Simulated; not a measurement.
**FH6NOSi2: molecular dynamics**

The plan is to follow the molecule's vibrations and see whether its bonds hold. The start is relaxed first. Runs: 150 steps of 0.25 fs at constant energy, with velocities drawn for 1000 K; 150 steps of 0.5 fs at constant energy, with velocities drawn for 500 K. SMILES of the start: N[Si@@H](F)O[SiH3].

Program: an electronic-structure code. Level of theory: RKS PBE/6-31G. These are calculated values, not measurements.

## (1) Starting point

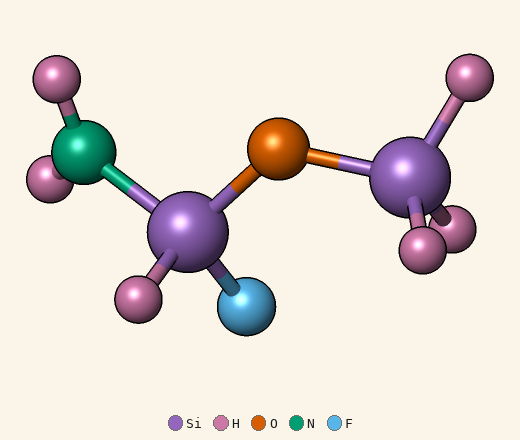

Start, viewed from a chosen angle; silicon purple, hydrogen pink, oxygen orange, nitrogen teal, fluorine blue.

As a file:

```xyz
11

Si    0.0000    0.0000    0.0000
H     0.0000    0.0000    1.4600
O     1.5842    0.0000   -0.5594
Si    2.4906   -1.3762   -0.8866
H     1.6598   -2.3521   -1.5857
H     3.6318   -1.0202   -1.7249
H     2.9691   -1.9538    0.3660
N    -0.8572    1.4851   -0.6061
H    -1.8773    1.4300   -0.8888
H    -0.3367    2.4058   -0.6766
F    -0.7489   -1.2974   -0.5295
```

## (2) Relaxing the start

The input, input.yaml:

```yaml
crystal:
  periodic: [false, false, false]
  atoms:
    - { symbol: Si, position_ang: [0.0, 0.0, 0.0] }
    - { symbol: H, position_ang: [0.0, 0.0, 1.46] }
    - { symbol: O, position_ang: [1.5842, 0.0, -0.5594] }
    - { symbol: Si, position_ang: [2.4906, -1.3762, -0.8866] }
    - { symbol: H, position_ang: [1.6598, -2.3521, -1.5857] }
    - { symbol: H, position_ang: [3.6318, -1.0202, -1.7249] }
    - { symbol: H, position_ang: [2.9691, -1.9538, 0.366] }
    - { symbol: "N", position_ang: [-0.8572, 1.4851, -0.6061] }
    - { symbol: H, position_ang: [-1.8773, 1.43, -0.8888] }
    - { symbol: H, position_ang: [-0.3367, 2.4058, -0.6766] }
    - { symbol: F, position_ang: [-0.7489, -1.2974, -0.5295] }
basis:
  gaussian: { orbitals: "6-31G" }
hamiltonian:
  xc: pbe
relax:
  f_tol: 0.02
  max_steps: 40
output:
  orbitals: {}
```

Launch:

```console
> dft run input.yaml --threads 1 --pin off --max-ram 2048MiB --backend cpu --events-out ev --progress --plain --runs-dir out
```

Output (excerpt; [...] marks lines left out):

```text
Warning: RAYON_NUM_THREADS=1 ignored (pool sized by the plan → 1); use --threads N
[...]
Functional definition: PBE
[...]
828 factors; integrals over basis functions are off by at most 1.7e-4 eV
[...]
mean field -22090.30152465 eV, -811.8036076868 hartree, gradient 1.4e-5 eV, S^2 0.000000; 0 other end points of the search recorded, 0 dependent functions left out
[...]
reference -22090.30156750 eV, -811.8036092615 hartree; 29, 29 occupied and 36, 36 virtual orbitals, 828 factors
relax step   1: F+E_penalty+E_count = -22090.30152465 eV  Δ(F+E_penalty+E_count) = +0.000e0 eV  max|allowed force component| = 5.514e0 eV/Å  Δτ_max = 0.0000 Å  (26 SCF iters, accepted)
[...]
relax step   4: F+E_penalty+E_count = -22091.04354620 eV  Δ(F+E_penalty+E_count) = -1.644e-2 eV  max|allowed force component| = 2.352e-1 eV/Å  Δτ_max = 0.0777 Å  (27 SCF iters, accepted)
[...]
relax step   7: F+E_penalty+E_count = -22091.11643682 eV  Δ(F+E_penalty+E_count) = -3.625e-2 eV  max|allowed force component| = 1.429e-1 eV/Å  Δτ_max = 0.2000 Å  (26 SCF iters, accepted)
[...]
relax step  10: F+E_penalty+E_count = -22091.14624611 eV  Δ(F+E_penalty+E_count) = -4.624e-3 eV  max|allowed force component| = 4.221e-1 eV/Å  Δτ_max = 0.1018 Å  (27 SCF iters, accepted)
[...]
relax step  13: F+E_penalty+E_count = -22091.16286370 eV  Δ(F+E_penalty+E_count) = -4.987e-3 eV  max|allowed force component| = 8.735e-2 eV/Å  Δτ_max = 0.0576 Å  (27 SCF iters, accepted)
[...]
relax step  14: F+E_penalty+E_count = -22091.16359274 eV  Δ(F+E_penalty+E_count) = -7.290e-4 eV  max|allowed force component| = 1.930e-2 eV/Å  Δτ_max = 0.0351 Å  (27 SCF iters, accepted)
[...]
828 factors; integrals over basis functions are off by at most 1.6e-4 eV
```

## (3) The output, continued: start relaxed

The log, continued (excerpt; [...] marks lines left out):

```text
mean field -22091.16406483 eV, -811.8353054537 hartree, gradient 2.5e-5 eV, S^2 0.000000; 0 other end points of the search recorded, 0 dependent functions left out
[...]
reference -22091.16410777 eV, -811.8353070316 hartree; 29, 29 occupied and 36, 36 virtual orbitals, 828 factors
relax step  15: F+E_penalty+E_count = -22091.16406483 eV  Δ(F+E_penalty+E_count) = -4.721e-4 eV  max|allowed force component| = 6.131e-2 eV/Å  Δτ_max = 0.0570 Å  (27 SCF iters, accepted)
[...]
relax step  17: F+E_penalty+E_count = -22091.16507584 eV  Δ(F+E_penalty+E_count) = -5.631e-4 eV  max|allowed force component| = 6.037e-2 eV/Å  Δτ_max = 0.0423 Å  (27 SCF iters, accepted)
[...]
relax step  19: F+E_penalty+E_count = -22091.16629407 eV  Δ(F+E_penalty+E_count) = -4.597e-4 eV  max|allowed force component| = 7.278e-2 eV/Å  Δτ_max = 0.0594 Å  (27 SCF iters, accepted)
[...]
Atom 1 at    -0.179718     0.384751     1.633996 Å, force    -0.000498     0.000526     0.001115 eV/Å
Atom 2 at     1.429445    -0.195796    -0.441880 Å, force    -0.000308     0.012854     0.003721 eV/Å
Atom 3 at     2.578331    -1.384014    -0.942930 Å, force    -0.010158     0.000851     0.005484 eV/Å
Atom 4 at     2.140898    -2.034480    -2.239503 Å, force     0.001198    -0.005819    -0.004497 eV/Å
Atom 5 at     3.888527    -0.662945    -1.153312 Å, force     0.008395     0.000531    -0.002776 eV/Å
Atom 6 at     2.748176    -2.455176     0.116923 Å, force     0.002407    -0.005175    -0.000036 eV/Å
Atom 7 at    -0.841603     1.403901    -0.715078 Å, force     0.005030    -0.012955     0.007069 eV/Å
Atom 8 at    -1.489419     2.056284    -0.284091 Å, force     0.002218    -0.000549    -0.000576 eV/Å
Atom 9 at    -0.687032     1.544455    -1.709043 Å, force    -0.001998     0.000757     0.002022 eV/Å
Atom 10 at    -0.941139    -1.416933    -0.059004 Å, force     0.006022     0.008467     0.000144 eV/Å
Dipole moment:     0.042415     0.362003    -0.087928 e Å
```

It took 91 s on 1 thread of Arm Neoverse V2, shared host; peak memory 0.16 GiB.

The steps of the relaxation:

| step | energy from step 1 (eV) | largest force component (eV/Å) |
| --- | --- | --- |
| 1 | 0.0000 | 5.5140 |
| 2 | -0.5488 | 2.8754 |
| 3 | -0.7256 | 0.3094 |
| 4 | -0.7420 | 0.2352 |
| 5 | -0.7737 | 0.1945 |
| 6 | -0.7787 | 0.6997 |
| 7 | -0.8149 | 0.1429 |
| 8 | -0.8256 | 0.4160 |
| 9 | -0.8401 | 0.3290 |
| 10 | -0.8447 | 0.4221 |
| 11 | -0.8564 | 0.2412 |
| 12x | -0.8234 | 0.9285 |
| 13 | -0.8613 | 0.0873 |
| 14 | -0.8621 | 0.0193 |
| 15 | -0.8625 | 0.0613 |
| 16 | -0.8630 | 0.0742 |
| 17 | -0.8636 | 0.0604 |
| 18 | -0.8643 | 0.0693 |
| 19 | -0.8648 | 0.0728 |
| 20 | -0.8655 | 0.0617 |
| 21 | -0.8663 | 0.0392 |
| 22 | -0.8668 | 0.0334 |
| 23 | -0.8670 | 0.0433 |
| 24 | -0.8672 | 0.0219 |
| 25 | -0.8673 | 0.0130 |

Step 1 is the start. 1 step was tried and not accepted (12; marked x where the table lists them).

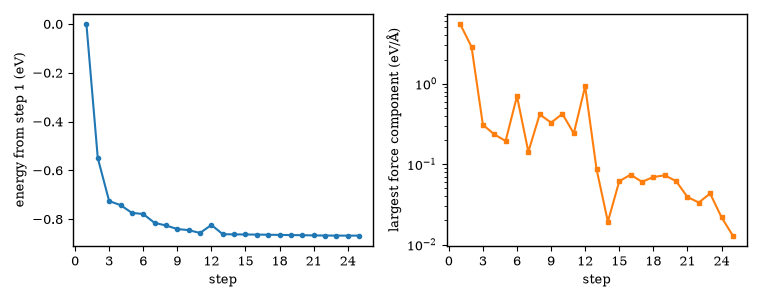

How energy and force went from step to step.

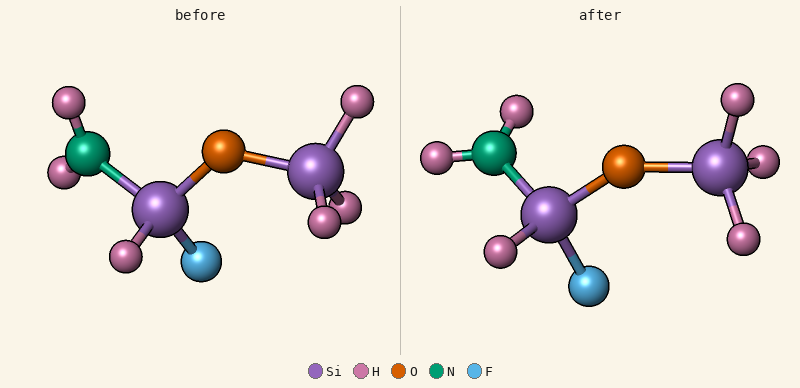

Before and after, at one scale.

After: Bond lengths: Si1–H2 1.503 Å, Si1–O3 1.696 Å, O3–Si4 1.727 Å, Si4–H5 1.515 Å, Si4–H6 1.510 Å, Si4–H7 1.516 Å, Si1–N8 1.739 Å, N8–H9 1.015 Å, N8–H10 1.016 Å, Si1–F11 1.717 Å. Angles (14 of 16 angles, heavy atoms first): O3–Si1–N8 108.7°, O3–Si1–F11 104.2°, N8–Si1–F11 113.9°, Si1–O3–Si4 145.9°, H2–Si1–O3 114.3°, H2–Si1–N8 109.1°, H2–Si1–F11 106.7°, O3–Si4–H5 110.6°, O3–Si4–H6 106.8°, O3–Si4–H7 111.0°, Si1–N8–H9 122.4°, Si1–N8–H10 122.5°, H5–Si4–H6 109.6°, H5–Si4–H7 109.1°.

## (4) Run 1

150 steps of 0.25 fs at constant energy, with velocities drawn for 1000 K, from the relaxed start. H is given a mass of 10 u.

The input, input.yaml:

```yaml
crystal:
  periodic: [false, false, false]
  atoms:
    - { symbol: Si, position_ang: [-0.131065, 0.081153, 0.162323] }
    - { symbol: H, position_ang: [-0.179718, 0.384751, 1.633996] }
    - { symbol: O, position_ang: [1.429445, -0.195796, -0.44188] }
    - { symbol: Si, position_ang: [2.578331, -1.384014, -0.94293] }
    - { symbol: H, position_ang: [2.140898, -2.03448, -2.239503] }
    - { symbol: H, position_ang: [3.888527, -0.662945, -1.153312] }
    - { symbol: H, position_ang: [2.748176, -2.455176, 0.116923] }
    - { symbol: "N", position_ang: [-0.841603, 1.403901, -0.715078] }
    - { symbol: H, position_ang: [-1.489419, 2.056284, -0.284091] }
    - { symbol: H, position_ang: [-0.687032, 1.544455, -1.709043] }
    - { symbol: F, position_ang: [-0.941139, -1.416933, -0.059004] }
basis:
  gaussian: { orbitals: "6-31G" }
hamiltonian:
  xc: pbe
md:
  timestep: 0.25
  n_steps: 150
  ensemble: nve
  temperature: 1000.0
  initial_velocities: maxwell_boltzmann
  seed: 757787
  masses: [{ species: H, mass: 10.0 }]
```

Launch:

```console
> dft run input.yaml --threads 1 --pin off --max-ram 2048MiB --backend cpu --events-out ev --progress --plain --runs-dir out
```

Output (excerpt; [...] marks lines left out):

```text
Warning: RAYON_NUM_THREADS=1 ignored (pool sized by the plan → 1); use --threads N
[...]
[... 1 set-up line as earlier in the session ...]
[...]
822 factors; integrals over basis functions are off by at most 1.7e-4 eV
[...]
mean field -22091.16877701 eV, -811.8354786233 hartree, gradient 1.9e-5 eV, S^2 0.000000; 0 other end points of the search recorded, 0 dependent functions left out
[...]
reference -22091.16882005 eV, -811.8354802049 hartree; 29, 29 occupied and 36, 36 virtual orbitals, 822 factors
md step     0: t =     0.00 fs  T =  1000.0 K  F+E_penalty+E_count = -22091.16877701 eV  E_kin = 1.163340 eV  conserved = -22090.00543702 eV  (25 SCF iters)
[...]
md step    18: t =     4.50 fs  T =   740.4 K  F+E_penalty+E_count = -22090.86663570 eV  E_kin = 0.861394 eV  conserved = -22090.00524213 eV  (22 SCF iters)
[...]
md step    36: t =     9.00 fs  T =   512.1 K  F+E_penalty+E_count = -22090.60105042 eV  E_kin = 0.595797 eV  conserved = -22090.00525391 eV  (22 SCF iters)
[...]
md step    54: t =    13.50 fs  T =   452.1 K  F+E_penalty+E_count = -22090.53114419 eV  E_kin = 0.525911 eV  conserved = -22090.00523319 eV  (22 SCF iters)
[...]
md step    72: t =    18.00 fs  T =   510.3 K  F+E_penalty+E_count = -22090.59895901 eV  E_kin = 0.593631 eV  conserved = -22090.00532801 eV  (23 SCF iters)
md step    73: t =    18.25 fs  T =   510.6 K  F+E_penalty+E_count = -22090.59929322 eV  E_kin = 0.593961 eV  conserved = -22090.00533188 eV  (23 SCF iters)
md step    74: t =    18.50 fs  T =   510.0 K  F+E_penalty+E_count = -22090.59866964 eV  E_kin = 0.593335 eV  conserved = -22090.00533480 eV  (23 SCF iters)
```

## (5) The log goes on: dynamics from the start

Output, continued (excerpt; [...] marks lines left out):

```text
md step    75: t =    18.75 fs  T =   508.6 K  F+E_penalty+E_count = -22090.59703546 eV  E_kin = 0.591698 eV  conserved = -22090.00533722 eV  (23 SCF iters)
[...]
md step    94: t =    23.50 fs  T =   337.6 K  F+E_penalty+E_count = -22090.39797580 eV  E_kin = 0.392734 eV  conserved = -22090.00524217 eV  (22 SCF iters)
[...]
md step   113: t =    28.25 fs  T =   264.1 K  F+E_penalty+E_count = -22090.31246483 eV  E_kin = 0.307255 eV  conserved = -22090.00520979 eV  (22 SCF iters)
[...]
md step   132: t =    33.00 fs  T =   438.4 K  F+E_penalty+E_count = -22090.51527810 eV  E_kin = 0.510005 eV  conserved = -22090.00527343 eV  (23 SCF iters)
[...]
md step   149: t =    37.25 fs  T =   566.7 K  F+E_penalty+E_count = -22090.66461519 eV  E_kin = 0.659302 eV  conserved = -22090.00531291 eV  (23 SCF iters)
[...]
Atom 1 at    -0.028556     0.569701     1.653678 Å, force    -0.277304    -0.598101    -0.105868 eV/Å
Atom 2 at     1.446465    -0.132670    -0.414306 Å, force     1.176187    -0.546600    -0.696765 eV/Å
Atom 3 at     2.502584    -1.449007    -0.968876 Å, force     0.659165     0.639432     0.426297 eV/Å
Atom 4 at     2.190067    -2.244588    -2.270142 Å, force    -0.109810     0.664771     0.396186 eV/Å
Atom 5 at     3.851623    -0.660999    -1.006487 Å, force    -0.590310    -0.528885    -0.309588 eV/Å
Atom 6 at     2.686904    -2.529814     0.096666 Å, force    -0.230388     0.170884    -0.026616 eV/Å
Atom 7 at    -0.971083     1.415232    -0.678530 Å, force    -0.632921     0.564777     0.810363 eV/Å
Atom 8 at    -1.777352     2.026571    -0.345699 Å, force     1.457709    -1.327789    -0.138577 eV/Å
Atom 9 at    -0.666500     1.709139    -1.602872 Å, force     0.066385    -0.270015    -0.193947 eV/Å
Atom 10 at    -0.715392    -1.455728    -0.216556 Å, force    -0.278185     0.319786     0.654590 eV/Å
Dipole moment:    -0.068529     0.347938    -0.021136 e Å
```

Wall time 7.5 min (1 thread of Arm Neoverse V2, shared host); peak memory 0.11 GiB.

## (6) The trajectory

The trajectory, every 6 steps (energies from step 0):

| time (fs) | T (K) | potential energy change (meV/atom) | total energy change (meV/atom) |
| --- | --- | --- | --- |
| 0.0 | 1000 | 0.0 | 0.00 |
| 1.5 | 962 | 4.0 | 0.00 |
| 3.0 | 863 | 14.5 | 0.01 |
| 4.5 | 740 | 27.5 | 0.02 |
| 6.0 | 635 | 38.7 | 0.02 |
| 7.5 | 561 | 46.4 | 0.02 |
| 9.0 | 512 | 51.6 | 0.02 |
| 10.5 | 476 | 55.4 | 0.02 |
| 12.0 | 454 | 57.7 | 0.02 |
| 13.5 | 452 | 58.0 | 0.02 |
| 15.0 | 469 | 56.1 | 0.02 |
| 16.5 | 495 | 53.4 | 0.01 |
| 18.0 | 510 | 51.8 | 0.01 |
| 19.5 | 499 | 53.0 | 0.01 |
| 21.0 | 455 | 57.7 | 0.01 |
| 22.5 | 387 | 64.9 | 0.01 |
| 24.0 | 315 | 72.5 | 0.02 |
| 25.5 | 264 | 77.9 | 0.02 |
| 27.0 | 248 | 79.5 | 0.02 |
| 28.5 | 270 | 77.2 | 0.02 |
| 30.0 | 317 | 72.2 | 0.02 |
| 31.5 | 377 | 65.9 | 0.02 |
| 33.0 | 438 | 59.4 | 0.01 |
| 34.5 | 495 | 53.4 | 0.01 |
| 36.0 | 542 | 48.5 | 0.01 |
| 37.5 | 570 | 45.5 | 0.01 |

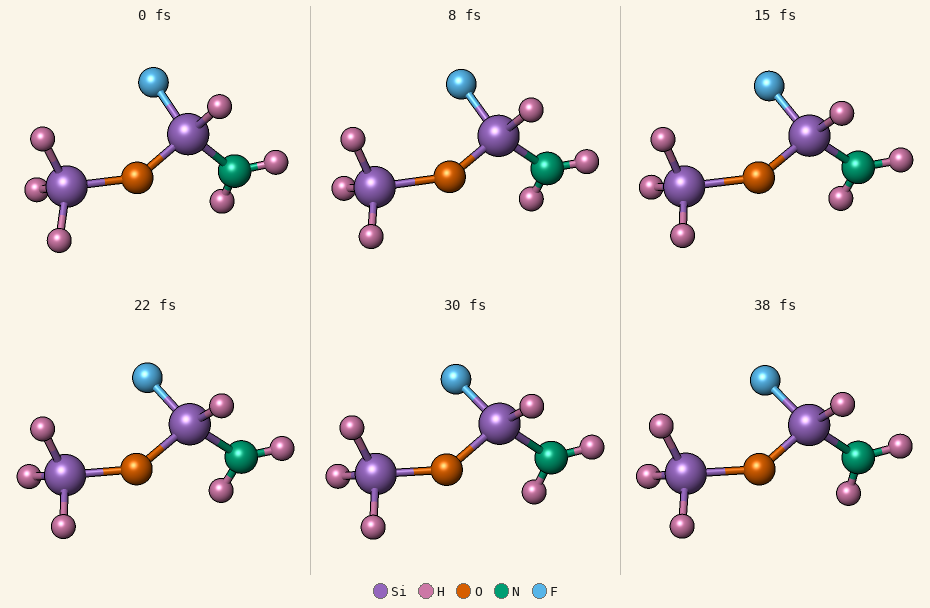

The system at six times, viewed from a chosen angle. Sticks join atoms within a bonding distance in each frame.

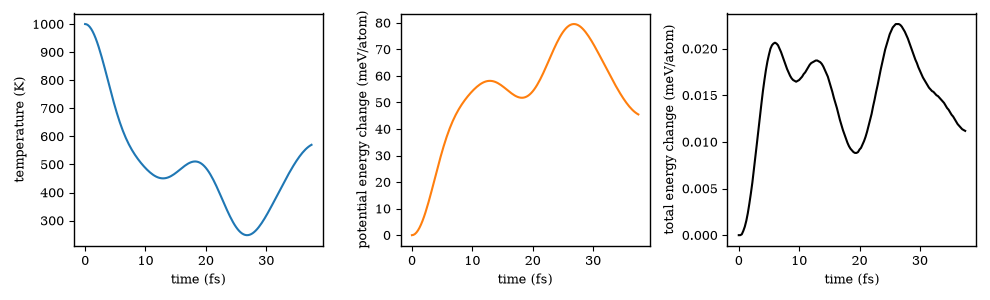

Time series of the run, each on its own scale.

## (7) Snapshots as a file

Extended XYZ, with forces in eV/Å:

```xyz
11
time_fs=4.8 T=721 dE=0.3250
Si   -0.137    0.100    0.123   -0.691   -0.363    2.495
H    -0.148    0.438    1.634   -0.103   -0.298   -0.573
O     1.410   -0.171   -0.397    2.123   -1.035   -1.294
Si    2.595   -1.404   -0.971   -1.935    0.464    0.958
H     2.150   -2.083   -2.244   -0.025    0.089   -0.100
H     3.840   -0.678   -1.103    0.982    0.564   -0.270
H     2.745   -2.448    0.110   -0.004   -0.097    0.024
N    -0.882    1.420   -0.659    1.904   -1.614   -2.072
H    -1.520    2.046   -0.314   -1.960    1.868    1.282
H    -0.657    1.518   -1.640   -0.178    0.345   -0.351
F    -0.904   -1.426   -0.081   -0.113    0.076   -0.099
11
time_fs=9.5 T=499 dE=0.5831
Si   -0.147    0.115    0.103   -0.077   -1.208    3.750
H    -0.119    0.486    1.623   -0.209   -0.488   -0.704
O     1.417   -0.159   -0.369    2.333   -1.199   -1.669
Si    2.596   -1.421   -0.991   -2.593    0.531    1.357
H     2.158   -2.129   -2.250   -0.024    0.173   -0.141
H     3.811   -0.681   -1.059    1.450    0.820   -0.409
H     2.741   -2.443    0.103   -0.016   -0.203    0.058
N    -0.899    1.416   -0.630   -0.132    0.432   -1.169
H    -1.585    2.069   -0.321   -0.454    0.343    0.534
H    -0.629    1.499   -1.581   -0.064    0.681   -1.489
F    -0.868   -1.435   -0.103   -0.214    0.118   -0.118
11
time_fs=14.0 T=456 dE=0.6331
Si   -0.157    0.121    0.109    1.151   -1.499    3.271
H    -0.096    0.521    1.598   -0.252   -0.567   -0.383
O     1.451   -0.162   -0.362    0.847   -0.702   -1.277
Si    2.581   -1.434   -1.002   -1.802    0.693    1.295
H     2.165   -2.170   -2.259   -0.018    0.261   -0.100
H     3.812   -0.669   -1.025    1.024    0.475   -0.472
H     2.737   -2.443    0.097   -0.035   -0.309    0.098
N    -0.916    1.417   -0.620   -1.800    1.873   -0.272
H    -1.657    2.099   -0.316    1.242   -1.207   -0.234
H    -0.605    1.494   -1.553   -0.073    0.876   -1.876
F    -0.835   -1.442   -0.126   -0.285    0.107   -0.049
11
time_fs=18.8 T=509 dE=0.5717
Si   -0.159    0.118    0.140    1.503   -0.511    1.115
H    -0.076    0.547    1.566   -0.193   -0.509    0.428
O     1.497   -0.173   -0.371   -1.144    0.202   -0.507
Si    2.551   -1.441   -1.003   -0.129    0.631    0.893
H     2.172   -2.207   -2.269   -0.025    0.388    0.039
H     3.833   -0.647   -1.000    0.171   -0.163   -0.524
H     2.732   -2.449    0.094   -0.072   -0.365    0.115
N    -0.957    1.443   -0.615   -0.301    0.443   -0.807
H    -1.709    2.107   -0.314    1.187   -1.054   -0.337
H    -0.582    1.508   -1.560   -0.684    0.856   -0.500
F    -0.805   -1.448   -0.150   -0.313    0.083    0.085
11
time_fs=23.5 T=338 dE=0.7708
Si   -0.150    0.110    0.178    1.060    0.493   -1.432
H    -0.061    0.561    1.542   -0.090   -0.297    1.421
O     1.528   -0.182   -0.388   -2.522    1.079    0.244
Si    2.520   -1.445   -0.997    1.429    0.148    0.355
H     2.179   -2.236   -2.280   -0.046    0.536    0.230
H     3.858   -0.628   -0.985   -0.498   -0.637   -0.541
H     2.726   -2.462    0.093   -0.128   -0.316    0.089
N    -1.000    1.475   -0.623    2.252   -1.884   -1.262
H    -1.738    2.095   -0.319    0.057    0.002   -0.006
H    -0.574    1.540   -1.578   -1.227    0.747    0.638
F    -0.777   -1.453   -0.173   -0.288    0.130    0.265
11
time_fs=28.0 T=259 dE=0.8621
Si   -0.134    0.106    0.205    0.522    0.861   -2.822
H    -0.048    0.569    1.548   -0.075   -0.174    1.785
O     1.528   -0.178   -0.400   -2.616    1.251    0.518
Si    2.501   -1.446   -0.989    2.079   -0.102    0.082
H     2.184   -2.252   -2.285   -0.070    0.646    0.376
H     3.873   -0.622   -0.982   -0.828   -0.831   -0.506
H     2.718   -2.482    0.093   -0.184   -0.186    0.043
N    -1.013    1.480   -0.646    2.304   -2.223   -0.222
H    -1.761    2.081   -0.325    0.090   -0.017   -0.023
H    -0.590    1.585   -1.585   -0.972    0.551    0.323
F    -0.755   -1.457   -0.193   -0.251    0.222    0.445
11
time_fs=32.8 T=428 dE=0.6652
Si   -0.113    0.108    0.214   -0.195    1.026   -2.494
H    -0.036    0.573    1.589   -0.176   -0.337    1.084
O     1.495   -0.159   -0.408   -1.196    0.492    0.123
Si    2.495   -1.449   -0.980    1.694    0.242    0.189
H     2.188   -2.256   -2.282   -0.090    0.695    0.438
H     3.872   -0.633   -0.990   -0.882   -0.796   -0.421
H     2.705   -2.506    0.095   -0.224   -0.008    0.001
N    -0.995    1.455   -0.673    0.252   -0.941    1.621
H    -1.782    2.064   -0.332    1.236   -0.993   -0.361
H    -0.626    1.644   -1.587   -0.171    0.328   -0.767
F    -0.734   -1.458   -0.208   -0.248    0.292    0.588
11
time_fs=37.5 T=570 dE=0.5004
Si   -0.094    0.118    0.204   -1.240    0.912   -0.816
H    -0.029    0.570    1.654   -0.277   -0.598   -0.106
O     1.446   -0.133   -0.414    1.176   -0.547   -0.697
Si    2.503   -1.449   -0.969    0.659    0.639    0.426
H     2.190   -2.245   -2.270   -0.110    0.665    0.396
H     3.852   -0.661   -1.006   -0.590   -0.529   -0.310
H     2.687   -2.530    0.097   -0.230    0.171   -0.027
N    -0.971    1.415   -0.678   -0.633    0.565    0.810
H    -1.777    2.027   -0.346    1.458   -1.328   -0.139
H    -0.666    1.709   -1.603    0.066   -0.270   -0.194
F    -0.715   -1.456   -0.217   -0.278    0.320    0.655
```

On run 1: The temperature starts at 1000 K and averages 393 K in the second half, where it ranges from 248 to 570 K. About half is expected from a start at a minimum: kinetic energy passes into potential energy until both shares match. The total energy strays from its start by at most 0.02 meV/atom, under 0.1 % of the mean kinetic energy, so a step of 0.25 fs is short enough over this time. The bonds all hold.

[end of part 1 of 2]
